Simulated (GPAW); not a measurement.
## Property calculation of CH4NSi

System: CH4NSi, multiplicity 2.
Method: PBE/dzp, UKS, scalar-relativistic datasets (GPAW 26.7.0).

The geometry comes from this level: GFN2-xTB.

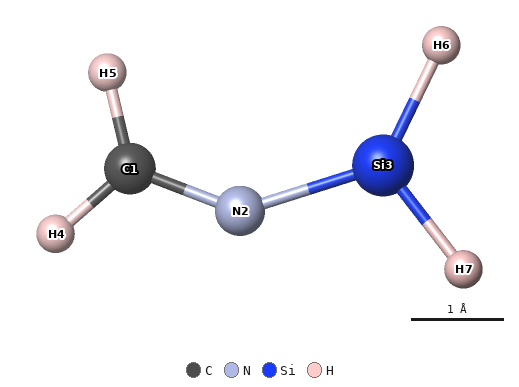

Figure 1. The structure (ball-and-stick view, seen on its broad side; atoms are numbered from 1 in the order of the input). Bond lengths as drawn: C–H 1.08 Å, C–N 1.30 Å, H–Si 1.45 to 1.46 Å and N–Si 1.64 Å.

### The input (sp.py)
```python
import numpy as np
from ase.io.zmatrix import parse_zmatrix
from ase.units import Debye
from gpaw import GPAW

system = parse_zmatrix("""
C
N 1 1.29829
Si 2 1.642075 1 141.47035
H 1 1.079818 2 117.66638 3 179.60974
H 1 1.083288 4 117.62219 2 179.90442
H 3 1.457963 2 132.95955 1 -0.0312
H 3 1.445928 6 116.53648 2 179.78271
""")
system.center(vacuum=4.5)
system.set_initial_magnetic_moments([0.333333, 0.333333, 0.333333, 0.0, 0.0, 0.0, 0.0])

calculator = GPAW(mode='lcao',
                  basis='dzp',
                  h=0.18,
                  xc='PBE',
                  occupations={'name': 'fermi-dirac', 'width': 0.0, 'fixmagmom': True},
                  maxiter=150,
                  symmetry='off',
                  txt='-')
system.calc = calculator

energy = system.get_potential_energy()
print(f'Energy: {energy:.5f} eV')
forces = system.get_forces()
print('Forces (eV/Ang)')
for symbol, f in zip(system.symbols, forces):
    print(f'{symbol:2} {f[0]:9.4f} {f[1]:9.4f} {f[2]:9.4f}')
dipole = system.get_dipole_moment() / Debye
print(f'Dipole = {np.linalg.norm(dipole):.3f} D')
print('Moments:', system.get_magnetic_moments().round(3))
```

Hardware: 1 thread of Arm Neoverse V2, 128 GiB of memory available, shared host.

Run as:
```bash
python sp.py > sp.log
```

### The program's output
```
__  _  _
 | _ |_)|_||  |
 |__||  | ||/\| - 26.7.0

units:  Angstrom and eV
cores:  1
OpenMP: False

Versions:
  Python: 3.12.14
  ASE:    3.29.0
  Numpy:  2.5.5
  Scipy:  1.18.1
  Libxc:  7.0.0

        _gpaw.cpython-312-aarch64-linux-gnu.so

Input parameters:
  mode=LCAO(),
  basis={'default': 'dzp'},
  h=0.18,
  maxiter=150,
  occupations=Occupations(name='fermi-dirac', width=0.0, fixmagmom=True),
  symmetry=Symmetry(point_group=False, time_reversal=False),
  xc=XC(name='PBE')
         .--------------------------------.
        /|                                |
       / |                                |
      /  |                                |
     /   |                                |
    /    |                                |
   /     |                                |
  /      |                                |
 *       |               H                |
 |       |      H       Si                |
 |       |       C  N      H              |
 |       .-----H--------------------------.
 |      /                                /
 |     /                                /
 |    /                                /
 |   /                                /
 |  /                                /
 | /                                /
 |/                                /
 *--------------------------------*

Atoms  # Å, Bohr magnetons
|   | symbol |        x |        y |        z |    initial magnetic moments |
|---|--------|----------|----------|----------|-----------------------------|
| 0 |      C | 5.116870 | 5.456336 | 4.506514 | ( 0.0000,  0.0000,  0.3333) |
| 1 |      N | 6.415160 | 5.456336 | 4.506514 | ( 0.0000,  0.0000,  0.3333) |
| 2 |     Si | 7.699732 | 6.479217 | 4.506514 | ( 0.0000,  0.0000,  0.3333) |
| 3 |      H | 4.615486 | 4.500000 | 4.500000 | ( 0.0000,  0.0000,  0.0000) |
| 4 |      H | 4.500000 | 6.346822 | 4.510978 | ( 0.0000,  0.0000,  0.0000) |
| 5 |      H | 7.812344 | 7.932824 | 4.505933 | ( 0.0000,  0.0000,  0.0000) |
| 6 |      H | 8.939564 | 5.735235 | 4.502346 | ( 0.0000,  0.0000,  0.0000) |

Unit cell  # Å
| periodic |         x |         y |        z |   lengths |    angles |
|----------|-----------|-----------|----------|-----------|-----------|
|       no | 13.439564 |  0.000000 | 0.000000 | 13.439564 | 90.000000 |
|       no |  0.000000 | 12.432824 | 0.000000 | 12.432824 | 90.000000 |
|       no |  0.000000 |  0.000000 | 9.010978 |  9.010978 | 90.000000 |

Number of symmetries: 1
Symmetry operations  # r_c * U_cc + t_c -> r_c
|   | kind |            matrix            |
|---|------|------------------------------|
| 0 |  E   |  1, 0, 0,  0, 1, 0,  0, 0, 1 |

BZ-sampling:
  Number of BZ points: 1
  Number of IBZ points: 1

  Monkhorst-Pack size: [1, 1, 1]
  Monkhorst-Pack shift: [0, 0, 0]

K-points  # in reciprocal-cell coordinates
|   |                                coordinates |     weight |
|---|--------------------------------------------|------------|
| 0 | (  0.00000000,   0.00000000,   0.00000000) | 1.00000000 |

basis functions: 59
Spin-components: 2 (collinear spins)
Bands:           15
Projectors:      27
Spin-degeneracy: 1
Datatype:        <class 'float'>

  Storage: CPU
  Wave functions: 14_160 bytes (14_160 per core)

Parallelization:
  kpt:    1
  domain: 1
  band:   1

Density:
  Valence electrons: 17.0
  Components: 2
  Grid points: [76 68 52]
  Charge: 0.0  # |e|

Potential:
  Grid points: [76 68 52]

species:
  C:
    name:    Carbon
    Z:       6.0
    valence: 4
    core:    2
    charge:  0.0  # [|e|]
    file:    C.PBE.gz
    compensation charges:
      type: gauss
      rc: 0.20  # [Å]
      lmax: 2
    cutoffs:
      filter: 1.14  # [Å]
      core: 1.14  # [Å]
    projectors
    | kind |    occ | energy [eV] | rcut [Å] |
    |------|--------|-------------|----------|
    |   2s |  2.000 |     -13.751 |    0.635 |
    |   2p |  2.000 |      -5.284 |    0.635 |
    |    s |        |      13.461 |    0.635 |
    |    p |        |      21.927 |    0.635 |
    |    d |        |       0.000 |    0.635 |

    LCAO basis set for C:
      Name: dzp
      File: C.dzp.basis.gz
      Number of radial functions: 5
      Number of spherical harmonics: 13
        l=0, rc=5.5469 Bohr: 2s-sz confined orbital
        l=1, rc=6.6719 Bohr: 2p-sz confined orbital
        l=0, rc=3.0312 Bohr: 2s-dz split-valence wave
        l=1, rc=3.7500 Bohr: 2p-dz split-valence wave
        l=2, rc=6.6719 Bohr: d-type Gaussian polarization
      Number of RI-basis functions 0

  N:
    name:    Nitrogen
    Z:       7.0
    valence: 5
    core:    2
    charge:  0.0  # [|e|]
    file:    N.PBE.gz
    compensation charges:
      type: gauss
      rc: 0.18  # [Å]
      lmax: 2
    cutoffs:
      filter: 1.11  # [Å]
      core: 0.96  # [Å]
    projectors
    | kind |    occ | energy [eV] | rcut [Å] |
    |------|--------|-------------|----------|
    |   2s |  2.000 |     -18.583 |    0.603 |
    |   2p |  3.000 |      -7.089 |    0.529 |
    |    s |        |       8.629 |    0.603 |
    |    p |        |      20.123 |    0.529 |
    |    d |        |       0.000 |    0.577 |

    LCAO basis set for N:
      Name: dzp
      File: N.dzp.basis.gz
      Number of radial functions: 5
      Number of spherical harmonics: 13
        l=0, rc=4.8594 Bohr: 2s-sz confined orbital
        l=1, rc=6.0625 Bohr: 2p-sz confined orbital
        l=0, rc=2.6094 Bohr: 2s-dz split-valence wave
        l=1, rc=3.2656 Bohr: 2p-dz split-valence wave
        l=2, rc=6.0625 Bohr: d-type Gaussian polarization
      Number of RI-basis functions 0

  Si:
    name:    Silicon
    Z:       14.0
    valence: 4
    core:    10
    charge:  0.0  # [|e|]
    file:    Si.PBE.gz
    compensation charges:
      type: gauss
      rc: 0.33  # [Å]
      lmax: 2
    cutoffs:
      filter: 1.86  # [Å]
      core: 2.06  # [Å]
    projectors
    | kind |    occ | energy [eV] | rcut [Å] |
    |------|--------|-------------|----------|
    |   3s |  2.000 |     -10.812 |    1.058 |
    |   3p |  2.000 |      -4.081 |    1.058 |
    |    s |        |      16.399 |    1.058 |
    |    p |        |      23.130 |    1.058 |
    |    d |        |       0.000 |    1.058 |

    LCAO basis set for Si:
      Name: dzp
      File: Si.dzp.basis.gz
      Number of radial functions: 5
      Number of spherical harmonics: 13
        l=0, rc=6.8594 Bohr: 3s-sz confined orbital
        l=1, rc=9.0625 Bohr: 3p-sz confined orbital
        l=0, rc=3.8906 Bohr: 3s-dz split-valence wave
        l=1, rc=5.2344 Bohr: 3p-dz split-valence wave
        l=2, rc=9.0625 Bohr: d-type Gaussian polarization
      Number of RI-basis functions 0

  H:
    name:    Hydrogen
    Z:       1.0
    valence: 1
    core:    0
    charge:  0.0  # [|e|]
    file:    H.PBE.gz
    compensation charges:
      type: gauss
      rc: 0.15  # [Å]
      lmax: 2
    cutoffs:
      filter: 0.85  # [Å]
      core: 0.53  # [Å]
    projectors
    | kind |    occ | energy [eV] | rcut [Å] |
    |------|--------|-------------|----------|
    |   1s |  1.000 |      -6.494 |    0.476 |
    |    s |        |      20.717 |    0.476 |
    |    p |        |       0.000 |    0.476 |

    LCAO basis set for H:
      Name: dzp
      File: H.dzp.basis.gz
      Number of radial functions: 3
      Number of spherical harmonics: 5
        l=0, rc=6.4219 Bohr: 1s-sz confined orbital
        l=0, rc=3.6094 Bohr: 1s-dz split-valence wave
        l=1, rc=6.4219 Bohr: p-type Gaussian polarization
      Number of RI-basis functions 0

Reference energy: -10445.654519  # eV

eigensolver:
  <gpaw.new.lcao.eigensolver.LCAOEigensolver object at 0xf9694902deb0>
density mixing:
  MSR1-Mixer
  Pratt-step length: 0.05
  Maximum mixing coefficient: 0.75
  Old densities: 10
  SVD Regularization: 0.005
  Good broyden scale: 1.0
  Trust region scale: 1.0
  Backstep threshold: 4.0
  History deletion threshold: 6.0
  Fourier metric: weight=20.0, sigma=0.015

occupation numbers:
  Fixed magnetic moment: 1.000
  # Zero width

FastPoissonSolver using
    Stencil: 6*3+1=19 point O(h^6) finite-difference Laplacian
    FFT axes: []
    FST axes: [np.int64(2), np.int64(1), np.int64(0)]

xc functional:
  name: PBE with 2 nearest neighbor stencil
interpolation: tri-quintic # 5. degree polynomial

         .--------------------------------.
        /|                                |
       / |                                |
      /  |                                |
     /   |                                |
    /    |                                |
   /     |                                |
  /      |                                |
 *       |               H                |
 |       |      H       Si                |
 |       |       C  N      H              |
 |       .-----H--------------------------.
 |      /                                /
 |     /                                /
 |    /                                /
 |   /                                /
 |  /                                /
 | /                                /
 |/                                /
 *--------------------------------*

Atoms  # Å, Bohr magnetons
|   | symbol |        x |        y |        z |    initial magnetic moments |
|---|--------|----------|----------|----------|-----------------------------|
| 0 |      C | 5.116870 | 5.456336 | 4.506514 | ( 0.0000,  0.0000,  0.3333) |
| 1 |      N | 6.415160 | 5.456336 | 4.506514 | ( 0.0000,  0.0000,  0.3333) |
| 2 |     Si | 7.699732 | 6.479217 | 4.506514 | ( 0.0000,  0.0000,  0.3333) |
| 3 |      H | 4.615486 | 4.500000 | 4.500000 | ( 0.0000,  0.0000,  0.0000) |
| 4 |      H | 4.500000 | 6.346822 | 4.510978 | ( 0.0000,  0.0000,  0.0000) |
| 5 |      H | 7.812344 | 7.932824 | 4.505933 | ( 0.0000,  0.0000,  0.0000) |
| 6 |      H | 8.939564 | 5.735235 | 4.502346 | ( 0.0000,  0.0000,  0.0000) |

Unit cell  # Å
| periodic |         x |         y |        z |   lengths |    angles |
|----------|-----------|-----------|----------|-----------|-----------|
|       no | 13.439564 |  0.000000 | 0.000000 | 13.439564 | 90.000000 |
|       no |  0.000000 | 12.432824 | 0.000000 | 12.432824 | 90.000000 |
|       no |  0.000000 |  0.000000 | 9.010978 |  9.010978 | 90.000000 |

Number of symmetries: 1
Symmetry operations  # r_c * U_cc + t_c -> r_c
|   | kind |            matrix            |
|---|------|------------------------------|
| 0 |  E   |  1, 0, 0,  0, 1, 0,  0, 0, 1 |

BZ-sampling:
  Number of BZ points: 1
  Number of IBZ points: 1

  Monkhorst-Pack size: [1, 1, 1]
  Monkhorst-Pack shift: [0, 0, 0]

K-points  # in reciprocal-cell coordinates
|   |                                coordinates |     weight |
|---|--------------------------------------------|------------|
| 0 | (  0.00000000,   0.00000000,   0.00000000) | 1.00000000 |

basis functions: 59
Spin-components: 2 (collinear spins)
Bands:           15
Projectors:      27
Spin-degeneracy: 1
Datatype:        <class 'float'>

  Storage: CPU
  Wave functions: 14_160 bytes (14_160 per core)

Parallelization:
  kpt:    1
  domain: 1
  band:   1

Density:
  Valence electrons: 17.0
  Components: 2
  Grid points: [76 68 52]
  Charge: 0.0  # |e|

Potential:
  Grid points: [76 68 52]

species:
  C:
    name:    Carbon
    Z:       6.0
    valence: 4
    core:    2
    charge:  0.0  # [|e|]
    file:    C.PBE.gz
    compensation charges:
      type: gauss
      rc: 0.20  # [Å]
      lmax: 2
    cutoffs:
      filter: 1.14  # [Å]
      core: 1.14  # [Å]
    projectors
    | kind |    occ | energy [eV] | rcut [Å] |
    |------|--------|-------------|----------|
    |   2s |  2.000 |     -13.751 |    0.635 |
    |   2p |  2.000 |      -5.284 |    0.635 |
    |    s |        |      13.461 |    0.635 |
    |    p |        |      21.927 |    0.635 |
    |    d |        |       0.000 |    0.635 |

    LCAO basis set for C:
      Name: dzp
      File: C.dzp.basis.gz
      Number of radial functions: 5
      Number of spherical harmonics: 13
        l=0, rc=5.5469 Bohr: 2s-sz confined orbital
        l=1, rc=6.6719 Bohr: 2p-sz confined orbital
        l=0, rc=3.0312 Bohr: 2s-dz split-valence wave
        l=1, rc=3.7500 Bohr: 2p-dz split-valence wave
        l=2, rc=6.6719 Bohr: d-type Gaussian polarization
      Number of RI-basis functions 0

  N:
    name:    Nitrogen
    Z:       7.0
    valence: 5
    core:    2
    charge:  0.0  # [|e|]
    file:    N.PBE.gz
    compensation charges:
      type: gauss
      rc: 0.18  # [Å]
      lmax: 2
    cutoffs:
      filter: 1.11  # [Å]
      core: 0.96  # [Å]
    projectors
    | kind |    occ | energy [eV] | rcut [Å] |
    |------|--------|-------------|----------|
    |   2s |  2.000 |     -18.583 |    0.603 |
    |   2p |  3.000 |      -7.089 |    0.529 |
    |    s |        |       8.629 |    0.603 |
    |    p |        |      20.123 |    0.529 |
    |    d |        |       0.000 |    0.577 |

    LCAO basis set for N:
      Name: dzp
      File: N.dzp.basis.gz
      Number of radial functions: 5
      Number of spherical harmonics: 13
        l=0, rc=4.8594 Bohr: 2s-sz confined orbital
        l=1, rc=6.0625 Bohr: 2p-sz confined orbital
        l=0, rc=2.6094 Bohr: 2s-dz split-valence wave
        l=1, rc=3.2656 Bohr: 2p-dz split-valence wave
        l=2, rc=6.0625 Bohr: d-type Gaussian polarization
      Number of RI-basis functions 0

  Si:
    name:    Silicon
    Z:       14.0
    valence: 4
    core:    10
    charge:  0.0  # [|e|]
    file:    Si.PBE.gz
    compensation charges:
      type: gauss
      rc: 0.33  # [Å]
      lmax: 2
    cutoffs:
      filter: 1.86  # [Å]
      core: 2.06  # [Å]
    projectors
    | kind |    occ | energy [eV] | rcut [Å] |
    |------|--------|-------------|----------|
    |   3s |  2.000 |     -10.812 |    1.058 |
    |   3p |  2.000 |      -4.081 |    1.058 |
    |    s |        |      16.399 |    1.058 |
    |    p |        |      23.130 |    1.058 |
    |    d |        |       0.000 |    1.058 |

    LCAO basis set for Si:
      Name: dzp
      File: Si.dzp.basis.gz
      Number of radial functions: 5
      Number of spherical harmonics: 13
        l=0, rc=6.8594 Bohr: 3s-sz confined orbital
        l=1, rc=9.0625 Bohr: 3p-sz confined orbital
        l=0, rc=3.8906 Bohr: 3s-dz split-valence wave
        l=1, rc=5.2344 Bohr: 3p-dz split-valence wave
        l=2, rc=9.0625 Bohr: d-type Gaussian polarization
      Number of RI-basis functions 0

  H:
    name:    Hydrogen
    Z:       1.0
    valence: 1
    core:    0
    charge:  0.0  # [|e|]
    file:    H.PBE.gz
    compensation charges:
      type: gauss
      rc: 0.15  # [Å]
      lmax: 2
    cutoffs:
      filter: 0.85  # [Å]
      core: 0.53  # [Å]
    projectors
    | kind |    occ | energy [eV] | rcut [Å] |
    |------|--------|-------------|----------|
    |   1s |  1.000 |      -6.494 |    0.476 |
    |    s |        |      20.717 |    0.476 |
    |    p |        |       0.000 |    0.476 |

    LCAO basis set for H:
      Name: dzp
      File: H.dzp.basis.gz
      Number of radial functions: 3
      Number of spherical harmonics: 5
        l=0, rc=6.4219 Bohr: 1s-sz confined orbital
        l=0, rc=3.6094 Bohr: 1s-dz split-valence wave
        l=1, rc=6.4219 Bohr: p-type Gaussian polarization
      Number of RI-basis functions 0

Reference energy: -10445.654519  # eV

eigensolver:
  <gpaw.new.lcao.eigensolver.LCAOEigensolver object at 0xf96948f57170>
density mixing:
  MSR1-Mixer
  Pratt-step length: 0.05
  Maximum mixing coefficient: 0.75
  Old densities: 10
  SVD Regularization: 0.005
  Good broyden scale: 1.0
  Trust region scale: 1.0
  Backstep threshold: 4.0
  History deletion threshold: 6.0
  Fourier metric: weight=20.0, sigma=0.015

occupation numbers:
  Fixed magnetic moment: 1.000
  # Zero width

FastPoissonSolver using
    Stencil: 6*3+1=19 point O(h^6) finite-difference Laplacian
    FFT axes: []
    FST axes: [np.int64(2), np.int64(1), np.int64(0)]

xc functional:
  name: PBE with 2 nearest neighbor stencil
interpolation: tri-quintic # 5. degree polynomial

Initialization done in: 5.063 s

convergence criteria:
- Maximum [total energy] change in last 3 cyles: 0.0005 eV / valence electron
- Maximum integral of absolute [dens]ity change: 0.0001 electrons / valence electron
- Maximum integral of absolute [eigenst]ate change: 4e-08 eV^2 / valence electron
maximum number of iterations: 150

SCF iterations
|iter     |     time |      energy | eigst |  dens |  magmom |
|---------|----------|-------------|-------|-------|---------|
|iter:   1| 00:00:05 |  -34.922840 |      c|       |  +0.9990|
|iter:   2| 00:00:06 |  -34.371898 |      c| -0.55 |  +0.9990|
|iter:   3| 00:00:07 |  -32.993135 |      c| -0.59 |  +0.9995|
|iter:   4| 00:00:08 |  -32.967929 |      c| -1.01 |  +0.9998|
|iter:   5| 00:00:09 |  -32.964960 |      c| -1.47 |  +0.9999|
|iter:   6| 00:00:10 |  -32.967007c|      c| -1.89 |  +1.0000|
|iter:   7| 00:00:11 |  -32.968566c|      c| -2.10 |  +1.0000|
|iter:   8| 00:00:12 |  -32.968961c|      c| -2.56 |  +1.0000|
|iter:   9| 00:00:14 |  -32.969004c|      c| -2.99 |  +1.0000|
|iter:  10| 00:00:15 |  -32.969010c|      c| -3.38 |  +1.0000|
|iter:  11| 00:00:16 |  -32.969010c|      c| -3.99 |  +1.0000|
|iter:  12| 00:00:17 |  -32.969010c|      c| -4.43c|  +1.0000|

Converged in 12 steps
SCF loop duration: 12.439 s (1.037 s/step)
Energy contributions relative to reference atoms: (reference = -10445.654519)

Energy contributions:
  Kinetic:          32.853886
  Coulomb:         -33.475149
  Zero:              0.240734
  External:          0.000000
  Xc:              -32.588481
  Entropy:           0.000000
  Spinorbit:         0.000000
  ----------------------------
  Free energy:     -32.969010
  Extrapolated:    -32.969010

dipole moment: (-0.094398, 0.197539, -0.000025)  # |e|*Ang

Total magnetic moment: (0.000000, 0.000000, 0.999990)

Local magnetic moments
|        x |        y |         z |
|----------|----------|-----------|
| 0.000000 | 0.000000 |  0.137699 |  # C    0
| 0.000000 | 0.000000 | -0.043042 |  # N    1
| 0.000000 | 0.000000 |  0.244552 |  # Si   2
| 0.000000 | 0.000000 | -0.003853 |  # H    3
| 0.000000 | 0.000000 | -0.003452 |  # H    4
| 0.000000 | 0.000000 | -0.006922 |  # H    5
| 0.000000 | 0.000000 | -0.009031 |  # H    6

Fermi levels: -4.369, -3.067
Eigenvalues  # (at kpt = [0.000, 0.000, 0.000])
| band index |      eig [eV] | occ [0-1] |      eig [eV] | occ [0-1] |
|------------|---------------|-----------|---------------|-----------|
|          0 |       -22.021 |     1.000 |       -21.951 |     1.000 |
|          1 |       -15.856 |     1.000 |       -15.554 |     1.000 |
|          2 |       -12.973 |     1.000 |       -12.697 |     1.000 |
|          3 |       -11.203 |     1.000 |       -11.076 |     1.000 |
|          4 |       -10.531 |     1.000 |       -10.404 |     1.000 |
|          5 |        -8.762 |     1.000 |        -8.668 |     1.000 |
|          6 |        -8.635 |     1.000 |        -8.304 |     1.000 |
|          7 |        -5.600 |     1.000 |        -5.624 |     1.000 |
|          8 |        -4.369 |     1.000 |        -3.067 |     0.000 |
|          9 |        -1.394 |     0.000 |        -0.712 |     0.000 |
|         10 |        -0.189 |     0.000 |         0.422 |     0.000 |
|         11 |         0.998 |     0.000 |         1.338 |     0.000 |
|         12 |         2.368 |     0.000 |         2.551 |     0.000 |
|         13 |         3.492 |     0.000 |         3.619 |     0.000 |
|         14 |         4.583 |     0.000 |         4.725 |     0.000 |

Gap: 1.231 eV
Transition (v -> c):
  (s=0, k=0, n=7, [0.00, 0.00, 0.00]) -> (s=0, k=0, n=8, [0.00, 0.00, 0.00])
No difference between direct/indirect transitions
vacuum-level: 0.000  # V
Energy: -32.96901 eV

Forces  # eV/Ang
|        x |        y |        z |
|----------|----------|----------|
|  0.74698 |  0.02930 | -0.00210 |  # C    0
| -0.63126 | -0.61518 | -0.00416 |  # N    1
|  0.50252 |  0.06547 |  0.00560 |  # Si   2
| -0.70167 | -1.03483 |  0.00165 |  # H    3
| -0.69412 |  1.00272 |  0.00723 |  # H    4
| -0.14249 |  0.83795 |  0.00001 |  # H    5
|  0.83983 | -0.28565 | -0.00178 |  # H    6

Force computation time: 0.370  # s
Forces (eV/Ang)
C     0.7470    0.0293   -0.0021
N    -0.6313   -0.6152   -0.0042
Si    0.5025    0.0655    0.0056
H    -0.7017   -1.0348    0.0017
H    -0.6941    1.0027    0.0072
H    -0.1425    0.8380    0.0000
H     0.8398   -0.2856   -0.0018
Dipole = 1.052 D
Moments: [ 0.138 -0.043  0.245 -0.004 -0.003 -0.007 -0.009]
```

### Key numbers

| quantity | value |
| --- | --- |
| outcome | converged |
| energy relative to the program's reference atoms | −32.9690 eV |
| basis functions | 59 |
| largest force | 1.250 eV/Å |
| dipole moment | 1.05 D |
| wall time | 18 s |
| peak memory | 0.97 GiB |
